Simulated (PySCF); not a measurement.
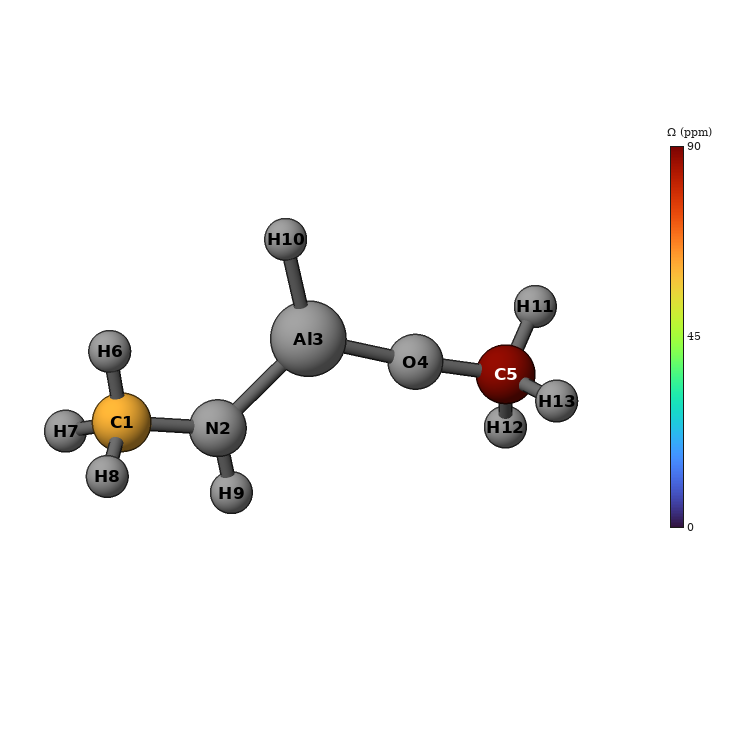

The C atoms are coloured by the span of their shielding tensor. The computed structure is the end point of a PBE0-D3(BJ)/def2-SVP optimisation. No frequency run is at hand to confirm it as a minimum. Level of theory: GIAO KT2/pcSseg-2 NMR shielding, non-relativistic, gas phase (PySCF 2.14.0). Principal shieldings σ11 ≤ σ22 ≤ σ33, span Ω = σ33 − σ11, skew κ = 3(σiso − σ22)/Ω.

**Which C atom has the most anisotropic shielding?**

C5, with a span of 87 ppm.

Give the shielding tensors of the C atoms.

```json
{"atom": "C1", "σ11": "122.3", "σ22": "148.6", "σ33": "183.5", "σiso": "151.5", "Ω": "61.1", "κ": "0.14"}
{"atom": "C5", "σ11": "96.4", "σ22": "97.6", "σ33": "183.8", "σiso": "125.9", "Ω": "87.4", "κ": "0.97"}
```

Shieldings and span in ppm.

The KT2/pcSseg-2 NMR shielding run behind this (13 atoms in its input) took 39 s of wall time on one thread of Arm Neoverse V2, with a peak memory of 0.94 GiB. The host was shared, so the time is rough.
